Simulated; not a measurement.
**Run report: Ti36O71 (charge +2), geometry relaxation (part 1 of 3)**

The run: geometry relaxation of Ti36O71 (defect cell, 107 atoms in the cell, total charge +2). Method and program: DFT, PBEsol, PAW, plane waves.

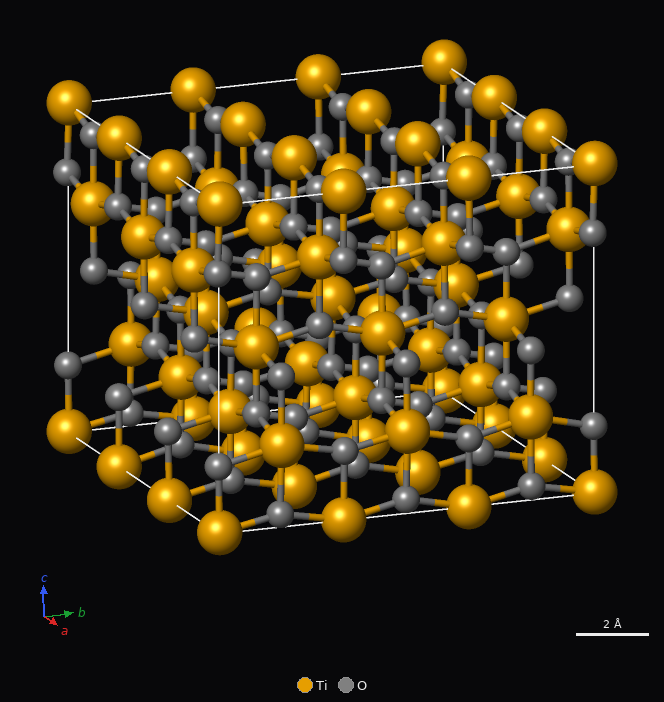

Figure 1. The starting structure (ball-and-stick view of the cell of the calculation, seen slightly off an axis). An atom can appear more than once, as a periodic image.

**Input**
```yaml
crystal:
  lattice:
    - [11.311282, 0.000005, -0.000027]
    - [0.000005, 11.311282, -0.000027]
    - [-0.000023, -0.000023, 9.548388]
  atoms:
    - { symbol: Ti, position: [0.999682, 0.002384, 0.003242] }
    - { symbol: Ti, position: [0.000489, 0.332483, 0.001534] }
    - { symbol: Ti, position: [0.999439, 0.666529, 0.999966] }
    - { symbol: Ti, position: [0.333142, 0.001856, 0.998455] }
    - { symbol: Ti, position: [0.331236, 0.332968, 0.998862] }
    - { symbol: Ti, position: [0.336346, 0.665683, 0.998008] }
    - { symbol: Ti, position: [0.667723, 0.001681, 0.999263] }
    - { symbol: Ti, position: [0.667013, 0.334761, 0.000327] }
    - { symbol: Ti, position: [0.666631, 0.664208, 0.002325] }
    - { symbol: Ti, position: [0.001330, 0.167229, 0.248967] }
    - { symbol: Ti, position: [0.998909, 0.503252, 0.249775] }
    - { symbol: Ti, position: [0.998499, 0.831521, 0.252636] }
    - { symbol: Ti, position: [0.330473, 0.168496, 0.249738] }
    - { symbol: Ti, position: [0.332460, 0.503977, 0.249790] }
    - { symbol: Ti, position: [0.332933, 0.831801, 0.250676] }
    - { symbol: Ti, position: [0.666409, 0.164265, 0.249524] }
    - { symbol: Ti, position: [0.667280, 0.497894, 0.250761] }
    - { symbol: Ti, position: [0.665399, 0.832878, 0.248454] }
    - { symbol: Ti, position: [0.167428, 0.999593, 0.748275] }
    - { symbol: Ti, position: [0.162830, 0.332354, 0.748275] }
    - { symbol: Ti, position: [0.167429, 0.666650, 0.752566] }
    - { symbol: Ti, position: [0.497064, 0.001636, 0.748629] }
    - { symbol: Ti, position: [0.498301, 0.332457, 0.747580] }
    - { symbol: Ti, position: [0.500590, 0.665794, 0.754050] }
    - { symbol: Ti, position: [0.833064, 0.000688, 0.751409] }
    - { symbol: Ti, position: [0.832580, 0.335030, 0.749639] }
    - { symbol: Ti, position: [0.831748, 0.667902, 0.750267] }
    - { symbol: Ti, position: [0.169596, 0.169040, 0.497620] }
    - { symbol: Ti, position: [0.166962, 0.495846, 0.497661] }
    - { symbol: Ti, position: [0.165190, 0.831310, 0.502530] }
    - { symbol: Ti, position: [0.499171, 0.166811, 0.498946] }
    - { symbol: Ti, position: [0.501511, 0.504166, 0.502192] }
    - { symbol: Ti, position: [0.498668, 0.833823, 0.499011] }
    - { symbol: Ti, position: [0.833961, 0.166262, 0.497761] }
    - { symbol: Ti, position: [0.838888, 0.501222, 0.499574] }
    - { symbol: Ti, position: [0.832547, 0.833554, 0.498634] }
    - { symbol: O, position: [0.999418, 0.999348, 0.204440] }
    - { symbol: O, position: [0.001565, 0.334258, 0.211248] }
    - { symbol: O, position: [0.000614, 0.666808, 0.208020] }
    - { symbol: O, position: [0.334029, 0.000536, 0.210517] }
    - { symbol: O, position: [0.332560, 0.332845, 0.208125] }
    - { symbol: O, position: [0.331265, 0.665267, 0.211470] }
    - { symbol: O, position: [0.668161, 0.997425, 0.209493] }
    - { symbol: O, position: [0.665585, 0.335078, 0.208940] }
    - { symbol: O, position: [0.667256, 0.666546, 0.207024] }
    - { symbol: O, position: [0.001010, 0.165654, 0.458781] }
    - { symbol: O, position: [0.000079, 0.499966, 0.456560] }
    - { symbol: O, position: [0.998094, 0.832666, 0.454694] }
    - { symbol: O, position: [0.332616, 0.164322, 0.456067] }
    - { symbol: O, position: [0.334051, 0.832618, 0.456756] }
    - { symbol: O, position: [0.667775, 0.166996, 0.457235] }
    - { symbol: O, position: [0.665990, 0.499623, 0.457496] }
    - { symbol: O, position: [0.664042, 0.835708, 0.458011] }
    - { symbol: O, position: [0.000215, 0.163548, 0.039386] }
    - { symbol: O, position: [0.999803, 0.499183, 0.043299] }
    - { symbol: O, position: [0.998124, 0.834218, 0.041848] }
    - { symbol: O, position: [0.329753, 0.166603, 0.044728] }
    - { symbol: O, position: [0.333553, 0.498390, 0.044140] }
    - { symbol: O, position: [0.336557, 0.833688, 0.044175] }
    - { symbol: O, position: [0.665862, 0.165874, 0.039762] }
    - { symbol: O, position: [0.665072, 0.498628, 0.044795] }
    - { symbol: O, position: [0.664654, 0.832161, 0.041872] }
    - { symbol: O, position: [0.998966, 0.997019, 0.792232] }
    - { symbol: O, position: [0.999554, 0.332391, 0.791930] }
    - { symbol: O, position: [0.001091, 0.668971, 0.787671] }
    - { symbol: O, position: [0.332920, 0.998531, 0.790639] }
    - { symbol: O, position: [0.334069, 0.335606, 0.790241] }
    - { symbol: O, position: [0.332878, 0.665767, 0.791466] }
    - { symbol: O, position: [0.666903, 0.999124, 0.791442] }
    - { symbol: O, position: [0.666887, 0.333408, 0.790705] }
    - { symbol: O, position: [0.665614, 0.666712, 0.790366] }
    - { symbol: O, position: [0.166129, 0.165739, 0.295272] }
    - { symbol: O, position: [0.165940, 0.500652, 0.291087] }
    - { symbol: O, position: [0.165487, 0.835989, 0.293974] }
    - { symbol: O, position: [0.501665, 0.167960, 0.292234] }
    - { symbol: O, position: [0.498845, 0.500241, 0.291255] }
    - { symbol: O, position: [0.500107, 0.835306, 0.296618] }
    - { symbol: O, position: [0.831500, 0.167563, 0.293084] }
    - { symbol: O, position: [0.833854, 0.500185, 0.293797] }
    - { symbol: O, position: [0.832576, 0.834423, 0.293573] }
    - { symbol: O, position: [0.167280, 0.000404, 0.956321] }
    - { symbol: O, position: [0.165045, 0.333029, 0.960851] }
    - { symbol: O, position: [0.165550, 0.664821, 0.960010] }
    - { symbol: O, position: [0.502519, 0.001936, 0.957150] }
    - { symbol: O, position: [0.498390, 0.331614, 0.955660] }
    - { symbol: O, position: [0.499573, 0.668735, 0.957967] }
    - { symbol: O, position: [0.829655, 0.001010, 0.956039] }
    - { symbol: O, position: [0.832224, 0.335166, 0.956369] }
    - { symbol: O, position: [0.834358, 0.665530, 0.956789] }
    - { symbol: O, position: [0.168422, 0.000701, 0.544137] }
    - { symbol: O, position: [0.168324, 0.334139, 0.542738] }
    - { symbol: O, position: [0.168265, 0.667443, 0.542634] }
    - { symbol: O, position: [0.500906, 0.002121, 0.541118] }
    - { symbol: O, position: [0.498372, 0.332054, 0.541766] }
    - { symbol: O, position: [0.499973, 0.668486, 0.538549] }
    - { symbol: O, position: [0.837462, 0.000163, 0.543484] }
    - { symbol: O, position: [0.832167, 0.335923, 0.541513] }
    - { symbol: O, position: [0.836554, 0.668912, 0.542531] }
    - { symbol: O, position: [0.167904, 0.166770, 0.706800] }
    - { symbol: O, position: [0.169495, 0.497706, 0.704410] }
    - { symbol: O, position: [0.165713, 0.831197, 0.705588] }
    - { symbol: O, position: [0.497467, 0.167315, 0.705806] }
    - { symbol: O, position: [0.502700, 0.498271, 0.708446] }
    - { symbol: O, position: [0.500659, 0.837972, 0.706720] }
    - { symbol: O, position: [0.833636, 0.167252, 0.709342] }
    - { symbol: O, position: [0.831856, 0.501147, 0.702775] }
    - { symbol: O, position: [0.831727, 0.834066, 0.703154] }
  symmetry: { detect: false }
kpoints:
  mp_grid: { grid: [1, 1, 1], shift: [0.25, 0.25, 0.25] }
hamiltonian:
  xc: pbesol
total_charge: 2
scf:
  occupations: { method: fermi_dirac, width: 0.01 }
relax:
  f_tol: 0.03
  max_steps: 80
  escape_saddle: false
  adjacent_minimum: "off"
output:
  forces: true
  eigenvalues: true
  populations: true
  charged_corrections: { epsilon: 40 }
  write_density: true
  write_potential: true
  elf: true
  volumetric_format: npy
```

Launch command:
```bash
dft run in.yaml --threads 4 --pin off --max-ram 61750MiB --runs-dir r --events-out ev --progress --plain --backend cuda --devices 0, --max-vram 37GiB
```

**What the program printed**
```
Pseudopotentials: kind: paw
Functional definition: PBEsol
  exchange = pbesol_x
  correlation = pbesol_c
Crystal: 107 atoms, lattice volume = 1221.669 Å³
Basis set: ecut = 420 eV, 23803 PW (Γ), exchange–correlation on 160×160×128 points (8 copies of the dense FFT grid, shifted against one another)
Bands: 535, of which v1, the nominal top of the filled ones, is band 428 counted from 1 (427 counted from 0)
Symmetry: 1 space group operations
k-points: 1
Non-local potential: Ti, projectors of the file, l = 0: 3, l = 1: 2, l = 2: 3, l = 3: 1
Non-local potential: O, projectors of the file, l = 0: 2, l = 1: 2, l = 2: 1
PAW form: soft (Blöchl's): semilocal exchange-correlation on the pseudo side does not see the compensation charge
PAW frozen core: Ti, regenerated for the run's functional, and the local potential with it (the file was generated under x = pbe(κ = 0.804, μ = 0.2195149727645171), c = pbe(β = 0.06672455060314922))
PAW frozen core: O, regenerated for the run's functional, and the local potential with it (the file was generated under x = pbe(κ = 0.804, μ = 0.2195149727645171), c = pbe(β = 0.06672455060314922))
PAW one-centre angular grid: Ti, 590 points (default); XC on 64 Gauss nodes
PAW one-centre angular grid: O, 110 points (default); XC on 64 Gauss nodes
Initial density: superposition of atomic densities (neutral atoms scaled as one to the charged cell's electrons: chi_scale 0, normalization atom), corrected by the library's trained network
Initial wavefunctions: pseudopotential atomic-orbital guess
Functional: x = pbesol(κ = 0.804, μ = 0.12345679012345678), c = pbesol(β = 0.046)
SCF iter   1: F=—  HF=-129048.992116 eV  |F-HF|=—  |Δ(HF+E_count)|=         —  Δρ=1.63e-2  dr2=4.97e0  ethr=1.77e-3  ⟨swp⟩=5.0  Hψ=1900  notcnv=0  defer=91
preconditioner: auto → Resta (q_TF=auto, 2.571 Å⁻¹)  ε∞=8.1  [insulator: Δε(μ)=1.482 eV  Ē_g=9.481 eV  σ=0.010 eV  W_gap=1.00  n_scr=346 (ndim 8)  ℏωp=25.3 eV  f_vac=0.101  D(μ)=0.00/eV (n_scr^D=0)  ε∞_Penn≈8.1]
SCF iter   2: F=—  HF=-129048.256968 eV  |F-HF|=—  |Δ(HF+E_count)|=   7.35e-1  Δρ=8.11e-3  dr2=1.28e0  ethr=5.81e-4  ⟨swp⟩=3.0  Hψ=1013  notcnv=0  defer=102
SCF iter   3: F=—  HF=-129048.088906 eV  |F-HF|=—  |Δ(HF+E_count)|=   1.68e-1  Δρ=3.75e-3  dr2=4.42e-1  ethr=1.50e-4  ⟨swp⟩=3.0  Hψ=652  notcnv=0  defer=102
SCF iter   4: F=—  HF=-129048.021025 eV  |F-HF|=—  |Δ(HF+E_count)|=   6.79e-2  Δρ=2.05e-3  dr2=1.99e-1  ethr=5.16e-5  ⟨swp⟩=3.0  Hψ=871  notcnv=0  defer=102
SCF iter   5: F=—  HF=-129047.981704 eV  |F-HF|=—  |Δ(HF+E_count)|=   3.93e-2  Δρ=9.53e-4  dr2=1.68e-2  ethr=2.32e-5  ⟨swp⟩=3.0  Hψ=1016  notcnv=0  defer=103
SCF iter   6: F=—  HF=-129047.988423 eV  |F-HF|=—  |Δ(HF+E_count)|=   6.72e-3  Δρ=4.52e-4  dr2=3.28e-3  ethr=1.96e-6  ⟨swp⟩=3.0  Hψ=866  notcnv=0  defer=103
SCF iter   7: F=—  HF=-129047.988686 eV  |F-HF|=—  |Δ(HF+E_count)|=   2.64e-4  Δρ=1.62e-4  dr2=4.30e-4  ethr=3.83e-7  ⟨swp⟩=2.0  Hψ=828  notcnv=0  defer=103
SCF iter   8: F=—  HF=-129047.988913 eV  |F-HF|=—  |Δ(HF+E_count)|=   2.27e-4  Δρ=9.43e-5  dr2=1.46e-4  ethr=5.03e-8  ⟨swp⟩=2.0  Hψ=928  notcnv=0  defer=103
SCF iter   9: F=—  HF=-129047.988948 eV  |F-HF|=—  |Δ(HF+E_count)|=   3.55e-5  Δρ=4.70e-5  dr2=2.98e-5  ethr=1.71e-8  ⟨swp⟩=2.0  Hψ=824  notcnv=0  defer=103
SCF iter  10: F=-129047.988954 eV  HF=-129047.988956 eV  |F-HF|=1.99e-6  |Δ(HF+E_count)|=   7.67e-6  Δρ=2.32e-5  dr2=8.41e-6  ethr=2.63e-9  ⟨swp⟩=16.0  Hψ=5038  notcnv=0
SCF 1 converged in 10 iterations: F = -129047.988954 eV  dr2 = 8.41e-6
  greatest PAW one-centre occupation: 0.999 electrons in one spin orbital (limit 2), on the Ti atom at site 32 (counted from 0), in its partial waves of l = 0
relax step   1: F+E_penalty+E_count = -129047.98895412 eV  Δ(F+E_penalty+E_count) = +0.000e0 eV  max|allowed force component| = 4.846e0 eV/Å  Δτ_max = 0.0000 Å  (10 SCF iters, dr2 threshold 2.25e-5 eV, accepted)
Initial density: handed on by an earlier stage of this run
Initial wavefunctions: those handed on with the density
iter 1 solved again at ethr=1.07e-4 eV; its pass at ethr=3.10e-3 eV (dr2=9.14e-1 eV) is discarded
SCF iter   1: F=—  HF=-129050.944977 eV  |F-HF|=—  |Δ(HF+E_count)|=         —  Δρ=9.89e-3  dr2=9.24e-1  ethr=1.07e-4  ⟨swp⟩=2.0  Hψ=1725  notcnv=0  defer=102
preconditioner: auto → Resta (q_TF=auto, 2.571 Å⁻¹)  ε∞=7.9  [insulator: Δε(μ)=2.206 eV  Ē_g=9.659 eV  σ=0.010 eV  W_gap=1.00  n_scr=346 (ndim 8)  ℏωp=25.3 eV  f_vac=0.102  D(μ)=0.00/eV (n_scr^D=0)  ε∞_Penn≈7.9]
SCF iter   2: F=—  HF=-129050.800542 eV  |F-HF|=—  |Δ(HF+E_count)|=   1.44e-1  Δρ=4.80e-3  dr2=1.49e-1  ethr=1.07e-4  ⟨swp⟩=3.0  Hψ=835  notcnv=0  defer=102
SCF iter   3: F=—  HF=-129050.775473 eV  |F-HF|=—  |Δ(HF+E_count)|=   2.51e-2  Δρ=2.17e-3  dr2=5.02e-2  ethr=1.74e-5  ⟨swp⟩=3.0  Hψ=1053  notcnv=0  defer=102
SCF iter   4: F=—  HF=-129050.776605 eV  |F-HF|=—  |Δ(HF+E_count)|=   1.13e-3  Δρ=6.63e-4  dr2=5.40e-3  ethr=5.87e-6  ⟨swp⟩=4.0  Hψ=870  notcnv=0  defer=102
SCF iter   5: F=—  HF=-129050.776026 eV  |F-HF|=—  |Δ(HF+E_count)|=   5.79e-4  Δρ=3.01e-4  dr2=1.27e-3  ethr=6.31e-7  ⟨swp⟩=2.0  Hψ=967  notcnv=0  defer=102
SCF iter   6: F=—  HF=-129050.775957 eV  |F-HF|=—  |Δ(HF+E_count)|=   6.83e-5  Δρ=1.35e-4  dr2=2.46e-4  ethr=1.48e-7  ⟨swp⟩=2.0  Hψ=706  notcnv=0  defer=102
SCF iter   7: F=-129050.775973 eV  HF=-129050.775977 eV  |F-HF|=4.75e-6  |Δ(HF+E_count)|=   2.00e-5  Δρ=5.81e-5  dr2=5.39e-5  ethr=1.17e-8  ⟨swp⟩=18.0  Hψ=6543  notcnv=0
relax step   2: F+E_penalty+E_count = -129050.77597272 eV  Δ(F+E_penalty+E_count) = -2.787e0 eV  max|allowed force component| = 1.616e0 eV/Å  Δτ_max = 0.1965 Å  (7 SCF iters, dr2 threshold 1.00e-4 eV, accepted)
preconditioner: auto → Resta (q_TF=auto, 2.571 Å⁻¹)  ε∞=7.8  [insulator: Δε(μ)=2.565 eV  Ē_g=9.690 eV  σ=0.010 eV  W_gap=1.00  n_scr=346 (ndim 8)  ℏωp=25.3 eV  f_vac=0.102  D(μ)=0.00/eV (n_scr^D=0)  ε∞_Penn≈7.8]
relax step   3: F+E_penalty+E_count = -129051.65032140 eV  Δ(F+E_penalty+E_count) = -8.743e-1 eV  max|allowed force component| = 3.439e-1 eV/Å  Δτ_max = 0.2000 Å  (7 SCF iters, dr2 threshold 1.00e-4 eV, accepted)
preconditioner: auto → Resta (q_TF=auto, 2.571 Å⁻¹)  ε∞=7.8  [insulator: Δε(μ)=2.574 eV  Ē_g=9.692 eV  σ=0.010 eV  W_gap=1.00  n_scr=346 (ndim 8)  ℏωp=25.3 eV  f_vac=0.102  D(μ)=0.00/eV (n_scr^D=0)  ε∞_Penn≈7.8]
relax step   4: F+E_penalty+E_count = -129051.65743410 eV  Δ(F+E_penalty+E_count) = -7.113e-3 eV  max|allowed force component| = 3.999e-1 eV/Å  Δτ_max = 0.0963 Å  (8 SCF iters, dr2 threshold 7.39e-6 eV, accepted)
preconditioner: auto → Resta (q_TF=auto, 2.571 Å⁻¹)  ε∞=7.8  [insulator: Δε(μ)=2.588 eV  Ē_g=9.701 eV  σ=0.010 eV  W_gap=1.00  n_scr=346 (ndim 8)  ℏωp=25.3 eV  f_vac=0.103  D(μ)=0.00/eV (n_scr^D=0)  ε∞_Penn≈7.8]
relax step   5: F+E_penalty+E_count = -129051.68638040 eV  Δ(F+E_penalty+E_count) = -2.895e-2 eV  max|allowed force component| = 2.869e-1 eV/Å  Δτ_max = 0.1746 Å  (8 SCF iters, dr2 threshold 9.99e-6 eV, accepted)
preconditioner: auto → Resta (q_TF=auto, 2.571 Å⁻¹)  ε∞=7.8  [insulator: Δε(μ)=2.596 eV  Ē_g=9.711 eV  σ=0.010 eV  W_gap=1.00  n_scr=346 (ndim 8)  ℏωp=25.3 eV  f_vac=0.103  D(μ)=0.00/eV (n_scr^D=0)  ε∞_Penn≈7.8]
relax step   6: F+E_penalty+E_count = -129051.69860736 eV  Δ(F+E_penalty+E_count) = -1.223e-2 eV  max|allowed force component| = 3.463e-1 eV/Å  Δτ_max = 0.2000 Å  (7 SCF iters, dr2 threshold 4.23e-5 eV, accepted)
preconditioner: auto → Resta (q_TF=auto, 2.571 Å⁻¹)  ε∞=7.8  [insulator: Δε(μ)=2.597 eV  Ē_g=9.706 eV  σ=0.010 eV  W_gap=1.00  n_scr=346 (ndim 8)  ℏωp=25.3 eV  f_vac=0.103  D(μ)=0.00/eV (n_scr^D=0)  ε∞_Penn≈7.8]
  greatest PAW one-centre occupation: 0.999 electrons in one spin orbital (limit 2), on the Ti atom at site 3 (counted from 0), in its partial waves of l = 0
relax step   7: F+E_penalty+E_count = -129051.71117403 eV  Δ(F+E_penalty+E_count) = -1.257e-2 eV  max|allowed force component| = 3.450e-2 eV/Å  Δτ_max = 0.0802 Å  (6 SCF iters, dr2 threshold 6.17e-5 eV, accepted)
iter 1 solved again at ethr=1.88e-9 eV; its pass at ethr=3.10e-3 eV (dr2=1.61e-5 eV) is discarded
```

The PBEsol relaxation behind this (107 atoms in its input) needed 29 s of wall time on one NVIDIA H100 GPU, with 4 threads of AMD EPYC 7R13. The host was shared with other jobs. The program was a development build.
